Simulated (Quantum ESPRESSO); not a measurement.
# Band-structure run of BeAl₂P (part 1 of 2)

BeAl₂P (P-3m1, 4 atoms in the cell), computed with Kohn-Sham DFT of a periodic cell, PBEsol with D3(BJ), SSSP 1.3 efficiency PBE, no spin polarisation (Quantum ESPRESSO 7.5).

The structure was made by swapping elements on the sites of another compound; it need not be a known phase.

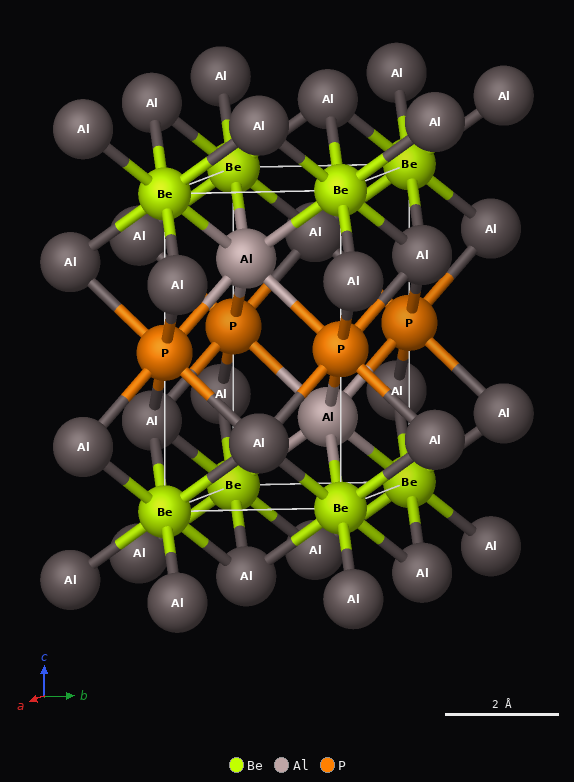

The structure as given in the input (ball-and-stick view of the cell of the calculation, seen slightly off an axis; neighbours outside the cell are drawn fainter). An atom can appear more than once, as a periodic image. Near neighbours in the periodic cell (some may lie outside the picture): Be has 6 Al at 2.26 Å; Al has 3 Be at 2.26 Å and 3 P at 2.37 Å; P has 6 Al at 2.37 Å.

The input
```
&CONTROL
  calculation = 'scf'
  prefix = 'pwscf'
  outdir = './tmp'
  pseudo_dir = './pseudo'
  tprnfor = .true.
  tstress = .true.
  disk_io = 'low'
/
&SYSTEM
  ibrav = 0
  A = 3.14975848
  nat = 4
  ntyp = 3
  ecutwfc = 55
  ecutrho = 440
  nbnd = 13
  input_dft = 'pbesol'
  occupations = 'smearing'
  smearing = 'mp'
  degauss = 0.00999582
  vdw_corr = 'grimme-d3'
  dftd3_version = 4
/
&ELECTRONS
  conv_thr = 8d-10
  electron_maxstep = 120
  mixing_beta = 0.5
/
ATOMIC_SPECIES
Be     9.0122 be_pbe_v1.4.uspp.F.UPF
Al    26.9815 Al.pbe-n-kjpaw_psl.1.0.0.UPF
P     30.9738 P.pbe-n-rrkjus_psl.1.0.0.UPF
CELL_PARAMETERS alat
   1.0000000000    0.0000000000    0.0000000000
  -0.5000000000    0.8660254040    0.0000000000
   0.0000000000    0.0000000000    1.8158447882
ATOMIC_POSITIONS alat
Be     0.0000000000    0.0000000000    0.0000000000
Al    -0.0000000050    0.5773502722    0.4267235252
Al     0.5000000050    0.2886751318    1.3891212630
P      0.0000000000    0.0000000000    0.9079223941
K_POINTS automatic
10 10 5 0 0 0
```

File pp_density.in
```
&INPUTPP
  prefix = 'pwscf'
  outdir = './tmp'
  filplot = 'density.dat'
  plot_num = 0
/
&PLOT
  nfile = 1
  filepp(1) = 'density.dat'
  iflag = 3
  output_format = 6
  fileout = 'density.cube'
/
```

File pp_potential.in
```
&INPUTPP
  prefix = 'pwscf'
  outdir = './tmp'
  filplot = 'potential.dat'
  plot_num = 11
/
&PLOT
  nfile = 1
  filepp(1) = 'potential.dat'
  iflag = 3
  output_format = 6
  fileout = 'potential.cube'
/
```

File bands.in
```
&CONTROL
  calculation = 'bands'
  prefix = 'pwscf'
  outdir = './tmp'
  pseudo_dir = './pseudo'
  disk_io = 'low'
  verbosity = 'high'
/
&SYSTEM
  ibrav = 0
  A = 3.14975848
  nat = 4
  ntyp = 3
  ecutwfc = 55
  ecutrho = 440
  nbnd = 13
  input_dft = 'pbesol'
  occupations = 'smearing'
  smearing = 'mp'
  degauss = 0.00999582
  vdw_corr = 'grimme-d3'
  dftd3_version = 4
/
&ELECTRONS
  conv_thr = 1d-08
  electron_maxstep = 120
  mixing_beta = 0.5
  diago_full_acc = .true.
/
ATOMIC_SPECIES
Be     9.0122 be_pbe_v1.4.uspp.F.UPF
Al    26.9815 Al.pbe-n-kjpaw_psl.1.0.0.UPF
P     30.9738 P.pbe-n-rrkjus_psl.1.0.0.UPF
CELL_PARAMETERS alat
   1.0000000000    0.0000000000    0.0000000000
  -0.5000000000    0.8660254040    0.0000000000
   0.0000000000    0.0000000000    1.8158447882
ATOMIC_POSITIONS alat
Be     0.0000000000    0.0000000000    0.0000000000
Al    -0.0000000050    0.5773502722    0.4267235252
Al     0.5000000050    0.2886751318    1.3891212630
P      0.0000000000    0.0000000000    0.9079223941
K_POINTS crystal
60
 0.0000000000  0.0000000000  0.0000000000 1
 0.0625000000  0.0000000000  0.0000000000 1
 0.1250000000  0.0000000000  0.0000000000 1
 0.1875000000  0.0000000000  0.0000000000 1
 0.2500000000  0.0000000000  0.0000000000 1
 0.3125000000  0.0000000000  0.0000000000 1
 0.3750000000  0.0000000000  0.0000000000 1
 0.4375000000  0.0000000000  0.0000000000 1
 0.5000000000  0.0000000000  0.0000000000 1
 0.4583333333  0.0833333333  0.0000000000 1
 0.4166666667  0.1666666667  0.0000000000 1
 0.3750000000  0.2500000000  0.0000000000 1
 0.3333333333  0.3333333333  0.0000000000 1
 0.2962962963  0.2962962963  0.0000000000 1
 0.2592592593  0.2592592593  0.0000000000 1
 0.2222222222  0.2222222222  0.0000000000 1
 0.1851851852  0.1851851852  0.0000000000 1
 0.1481481481  0.1481481481  0.0000000000 1
 0.1111111111  0.1111111111  0.0000000000 1
 0.0740740741  0.0740740741  0.0000000000 1
 0.0370370370  0.0370370370  0.0000000000 1
 0.0000000000  0.0000000000  0.0000000000 1
 0.0000000000  0.0000000000  0.1666666667 1
 0.0000000000  0.0000000000  0.3333333333 1
 0.0000000000  0.0000000000  0.5000000000 1
 0.0555555556  0.0000000000  0.5000000000 1
 0.1111111111  0.0000000000  0.5000000000 1
 0.1666666667  0.0000000000  0.5000000000 1
 0.2222222222  0.0000000000  0.5000000000 1
 0.2777777778  0.0000000000  0.5000000000 1
 0.3333333333  0.0000000000  0.5000000000 1
 0.3888888889  0.0000000000  0.5000000000 1
 0.4444444444  0.0000000000  0.5000000000 1
 0.5000000000  0.0000000000  0.5000000000 1
 0.4666666667  0.0666666667  0.5000000000 1
 0.4333333333  0.1333333333  0.5000000000 1
 0.4000000000  0.2000000000  0.5000000000 1
 0.3666666667  0.2666666667  0.5000000000 1
 0.3333333333  0.3333333333  0.5000000000 1
 0.3030303030  0.3030303030  0.5000000000 1
 0.2727272727  0.2727272727  0.5000000000 1
 0.2424242424  0.2424242424  0.5000000000 1
 0.2121212121  0.2121212121  0.5000000000 1
 0.1818181818  0.1818181818  0.5000000000 1
 0.1515151515  0.1515151515  0.5000000000 1
 0.1212121212  0.1212121212  0.5000000000 1
 0.0909090909  0.0909090909  0.5000000000 1
 0.0606060606  0.0606060606  0.5000000000 1
 0.0303030303  0.0303030303  0.5000000000 1
 0.0000000000  0.0000000000  0.5000000000 1
 0.5000000000  0.0000000000  0.5000000000 1
 0.5000000000  0.0000000000  0.3750000000 1
 0.5000000000  0.0000000000  0.2500000000 1
 0.5000000000  0.0000000000  0.1250000000 1
 0.5000000000  0.0000000000  0.0000000000 1
 0.3333333333  0.3333333333  0.0000000000 1
 0.3333333333  0.3333333333  0.1250000000 1
 0.3333333333  0.3333333333  0.2500000000 1
 0.3333333333  0.3333333333  0.3750000000 1
 0.3333333333  0.3333333333  0.5000000000 1
```

Machine: 1 thread of Intel Xeon (Sapphire Rapids), 16 GiB of memory available, shared host.

Command:
```bash
OMP_NUM_THREADS=1 pw.x -in pw.in > pw.out
OMP_NUM_THREADS=1 pp.x -in pp_density.in > pp_density.out
OMP_NUM_THREADS=1 pp.x -in pp_potential.in > pp_potential.out
OMP_NUM_THREADS=1 pw.x -in bands.in > bands.out
```

Log
```
This program is part of the open-source Quantum ESPRESSO suite
     for quantum simulation of materials; please cite
         "P. Giannozzi et al., J. Phys.:Condens. Matter 21 395502 (2009);
         "P. Giannozzi et al., J. Phys.:Condens. Matter 29 465901 (2017);
         "P. Giannozzi et al., J. Chem. Phys. 152 154105 (2020);
          URL
     in publications or presentations arising from this work. More details at

     file Al.pbe-n-kjpaw_psl.1.0.0.UPF: wavefunction(s)  3S 3P renormalized

     IMPORTANT: XC functional enforced from input :
     Exchange-correlation= PBESOL
                           (   1   4  10   8   0   0   0)
     Any further DFT definition will be discarded
     Please, verify this is what you really want

     Message from routine setup:
     using ibrav=0 with symmetry is DISCOURAGED, use correct ibrav instead

     G-vector sticks info
     --------------------
     sticks:   dense  smooth     PW     G-vecs:    dense   smooth      PW
     Sum        1069     547    163                51697    18225    2985

     Using Slab Decomposition

     bravais-lattice index     =            0
     lattice parameter (alat)  =       5.9522  a.u.
     unit-cell volume          =     331.6177 (a.u.)^3
     number of atoms/cell      =            4
     number of atomic types    =            3
     number of electrons       =        15.00
     number of Kohn-Sham states=           13
     kinetic-energy cutoff     =      55.0000  Ry
     charge density cutoff     =     440.0000  Ry
     scf convergence threshold =      8.0E-10
     mixing beta               =       0.5000
     number of iterations used =            8  plain     mixing
     Exchange-correlation= PBESOL
                           (   1   4  10   8   0   0   0)

     celldm(1)=   5.952181  celldm(2)=   0.000000  celldm(3)=   0.000000
     celldm(4)=   0.000000  celldm(5)=   0.000000  celldm(6)=   0.000000

     crystal axes: (cart. coord. in units of alat)
               a(1) = (   1.000000   0.000000   0.000000 )
               a(2) = (  -0.500000   0.866025   0.000000 )
               a(3) = (   0.000000   0.000000   1.815845 )

     reciprocal axes: (cart. coord. in units 2 pi/alat)
               b(1) = (  1.000000  0.577350 -0.000000 )
               b(2) = (  0.000000  1.154701  0.000000 )
               b(3) = (  0.000000 -0.000000  0.550708 )

     PseudoPot. # 1 for Be read from file:
     be_pbe_v1.4.uspp.F.UPF
     Pseudo is Ultrasoft, Zval =  4.0
     Generated by new atomic code, or converted to UPF format
     Using radial grid of  769 points,  6 beta functions with:
                l(1) =   0
                l(2) =   0
                l(3) =   0
                l(4) =   1
                l(5) =   1
                l(6) =   2
     Q(r) pseudized with 10 coefficients,  rinner =    1.000   1.000   1.000
                                                       1.000   1.000

     PseudoPot. # 2 for Al read from file:
     Al.pbe-n-kjpaw_psl.1.0.0.UPF
     Pseudo is Projector augmented-wave + core cor, Zval =  3.0
     Generated using "atomic" code by A. Dal Corso  v.5.1
     Shape of augmentation charge: PSQ
     Using radial grid of 1135 points,  6 beta functions with:
                l(1) =   0
                l(2) =   0
                l(3) =   1
                l(4) =   1
                l(5) =   2
                l(6) =   2
     Q(r) pseudized with 0 coefficients

     PseudoPot. # 3 for P  read from file:
     P.pbe-n-rrkjus_psl.1.0.0.UPF
     Pseudo is Ultrasoft + core correction, Zval =  5.0
     Generated using "atomic" code by A. Dal Corso  v.5.1
     Using radial grid of 1147 points,  6 beta functions with:
                l(1) =   0
                l(2) =   0
                l(3) =   1
                l(4) =   1
                l(5) =   2
                l(6) =   2
     Q(r) pseudized with 0 coefficients

     atomic species   valence    mass     pseudopotential
     Be                4.00     9.01220     Be( 1.00)
     Al                3.00    26.98150     Al( 1.00)
     P                 5.00    30.97380     P ( 1.00)

     12 Sym. Ops., with inversion, found

   Cartesian axes

     site n.     atom                  positions (alat units)
         1        Be     tau(   1) = (   0.0000000   0.0000000   0.0000000  )
         2        Al     tau(   2) = (  -0.0000000   0.5773503   0.4267235  )
         3        Al     tau(   3) = (   0.5000000   0.2886751   1.3891213  )
         4        P      tau(   4) = (   0.0000000   0.0000000   0.9079224  )

     --------------------------------------------
     DFT-D3 Dispersion Correction (3-body terms):
     --------------------------------------------
       Reference C6 values for interpolation:

         atom   Coordination number   C6
         Be         0.000           514.97
         Be         0.981           271.69
         Be         1.970           110.27
         Al         0.000          1081.08
         Al         0.965           875.51
         Al         1.931           513.50
         Al         2.915           307.19
         P          0.000           383.38
         P          0.995           361.25
         P          2.010           351.11
         P          2.986           303.38

       Values used:

         atom   Coordination number  R0_AB[au]  C6      C8
         Be         6.808            2.927    110.27   4913.22
         Al         9.024            3.789    307.19  29441.29
         Al         9.024            3.789    307.19  29441.29
         P          8.251            3.309    303.38  16807.02

         Molecular C6 ( Ry / a.u.^6 ) =      3958.95

     number of k points=    58  Methfessel-Paxton smearing, width (Ry)=  0.0100
                       cart. coord. in units 2pi/alat
        k(    1) = (   0.0000000   0.0000000   0.0000000), wk =   0.0040000
        k(    2) = (   0.0000000   0.0000000   0.1101416), wk =   0.0080000
        k(    3) = (   0.0000000   0.0000000   0.2202831), wk =   0.0080000
        k(    4) = (   0.0000000   0.1154701   0.0000000), wk =   0.0240000
        k(    5) = (   0.0000000   0.1154701   0.1101416), wk =   0.0240000
        k(    6) = (   0.0000000   0.1154701   0.2202831), wk =   0.0240000
        k(    7) = (   0.0000000   0.2309401   0.0000000), wk =   0.0240000
        k(    8) = (   0.0000000   0.2309401   0.1101416), wk =   0.0240000
        k(    9) = (   0.0000000   0.2309401   0.2202831), wk =   0.0240000
        k(   10) = (   0.0000000   0.3464102   0.0000000), wk =   0.0240000
        k(   11) = (   0.0000000   0.3464102   0.1101416), wk =   0.0240000
        k(   12) = (   0.0000000   0.3464102   0.2202831), wk =   0.0240000
        k(   13) = (   0.0000000   0.4618802   0.0000000), wk =   0.0240000
        k(   14) = (   0.0000000   0.4618802   0.1101416), wk =   0.0240000
        k(   15) = (   0.0000000   0.4618802   0.2202831), wk =   0.0240000
        k(   16) = (   0.0000000  -0.5773503   0.0000000), wk =   0.0120000
        k(   17) = (   0.0000000  -0.5773503   0.1101416), wk =   0.0240000
        k(   18) = (   0.0000000  -0.5773503   0.2202831), wk =   0.0240000
        k(   19) = (   0.1000000   0.1732051   0.0000000), wk =   0.0240000
        k(   20) = (   0.1000000   0.1732051   0.1101416), wk =   0.0480000
        k(   21) = (   0.1000000   0.1732051   0.2202831), wk =   0.0480000
        k(   22) = (   0.1000000   0.2886751   0.0000000), wk =   0.0480000
        k(   23) = (   0.1000000   0.2886751   0.1101416), wk =   0.0480000
        k(   24) = (   0.1000000   0.2886751   0.2202831), wk =   0.0480000
        k(   25) = (   0.1000000   0.4041452   0.0000000), wk =   0.0480000
        k(   26) = (   0.1000000   0.4041452   0.1101416), wk =   0.0480000
        k(   27) = (   0.1000000   0.4041452   0.2202831), wk =   0.0480000
        k(   28) = (   0.1000000   0.5196152   0.0000000), wk =   0.0480000
        k(   29) = (   0.1000000   0.5196152   0.1101416), wk =   0.0480000
        k(   30) = (   0.1000000   0.5196152   0.2202831), wk =   0.0480000
        k(   31) = (   0.2000000   0.3464102   0.0000000), wk =   0.0240000
        k(   32) = (   0.2000000   0.3464102   0.1101416), wk =   0.0480000
        k(   33) = (   0.2000000   0.3464102   0.2202831), wk =   0.0480000
        k(   34) = (   0.2000000   0.4618802   0.0000000), wk =   0.0480000
        k(   35) = (   0.2000000   0.4618802   0.1101416), wk =   0.0480000
        k(   36) = (   0.2000000   0.4618802   0.2202831), wk =   0.0480000
        k(   37) = (   0.2000000   0.5773503   0.0000000), wk =   0.0240000
        k(   38) = (   0.2000000   0.5773503   0.1101416), wk =   0.0480000
        k(   39) = (   0.2000000   0.5773503   0.2202831), wk =   0.0480000
        k(   40) = (   0.3000000   0.5196152   0.0000000), wk =   0.0240000
        k(   41) = (   0.3000000   0.5196152   0.1101416), wk =   0.0480000
        k(   42) = (   0.3000000   0.5196152   0.2202831), wk =   0.0480000
        k(   43) = (   0.0000000   0.1154701  -0.1101416), wk =   0.0240000
        k(   44) = (   0.0000000   0.1154701  -0.2202831), wk =   0.0240000
        k(   45) = (   0.0000000   0.2309401  -0.1101416), wk =   0.0240000
        k(   46) = (   0.0000000   0.2309401  -0.2202831), wk =   0.0240000
        k(   47) = (   0.0000000   0.3464102  -0.1101416), wk =   0.0240000
        k(   48) = (   0.0000000   0.3464102  -0.2202831), wk =   0.0240000
        k(   49) = (   0.0000000   0.4618802  -0.1101416), wk =   0.0240000
        k(   50) = (   0.0000000   0.4618802  -0.2202831), wk =   0.0240000
        k(   51) = (  -0.1000000   0.2886751  -0.1101416), wk =   0.0480000
        k(   52) = (  -0.1000000   0.2886751  -0.2202831), wk =   0.0480000
        k(   53) = (  -0.1000000   0.4041452  -0.1101416), wk =   0.0480000
        k(   54) = (  -0.1000000   0.4041452  -0.2202831), wk =   0.0480000
        k(   55) = (  -0.1000000   0.5196152  -0.1101416), wk =   0.0480000
        k(   56) = (  -0.1000000   0.5196152  -0.2202831), wk =   0.0480000
        k(   57) = (  -0.2000000   0.4618802  -0.1101416), wk =   0.0480000
        k(   58) = (  -0.2000000   0.4618802  -0.2202831), wk =   0.0480000

     Dense  grid:    51697 G-vectors     FFT dimensions: (  40,  40,  75)

     Smooth grid:    18225 G-vectors     FFT dimensions: (  30,  30,  54)

     Initial potential from superposition of free atoms

     starting charge      14.9951, renormalised to      15.0000
     Starting wfcs are   17 randomized atomic wfcs

     Self-consistent Calculation

     iteration #  1     ecut=    55.00 Ry     beta= 0.50
     Davidson diagonalization with overlap
     ethr =  1.00E-02,  avg # of iterations =  5.4

     Threshold (ethr) on eigenvalues was too large:
     Diagonalizing with lowered threshold

     Davidson diagonalization with overlap
     ethr =  4.74E-04,  avg # of iterations =  3.3

     total energy              =    -119.16522754 Ry
     estimated scf accuracy    <       0.07081098 Ry

     iteration #  2     ecut=    55.00 Ry     beta= 0.50
     Davidson diagonalization with overlap
     ethr =  4.72E-04,  avg # of iterations =  2.3

     total energy              =    -119.16974609 Ry
     estimated scf accuracy    <       0.03250574 Ry

     iteration #  3     ecut=    55.00 Ry     beta= 0.50
     Davidson diagonalization with overlap
     ethr =  2.17E-04,  avg # of iterations =  2.2

     total energy              =    -119.17748098 Ry
     estimated scf accuracy    <       0.00829773 Ry

     iteration #  4     ecut=    55.00 Ry     beta= 0.50
     Davidson diagonalization with overlap
     ethr =  5.53E-05,  avg # of iterations =  2.8

     total energy              =    -119.17874115 Ry
     estimated scf accuracy    <       0.00020156 Ry

     iteration #  5     ecut=    55.00 Ry     beta= 0.50
     Davidson diagonalization with overlap
     c_bands:  1 eigenvalues not converged
     ethr =  1.34E-06,  avg # of iterations =  7.6

     total energy              =    -119.17878750 Ry
     estimated scf accuracy    <       0.00001552 Ry

     iteration #  6     ecut=    55.00 Ry     beta= 0.50
     Davidson diagonalization with overlap
     ethr =  1.03E-07,  avg # of iterations =  2.2
```

The PBEsol+D3(BJ) band structure behind this (4 atoms in its input) took 70 s of wall time on one thread of Intel Xeon Platinum 8488C (Sapphire Rapids). The machine was shared, so the time is rough.
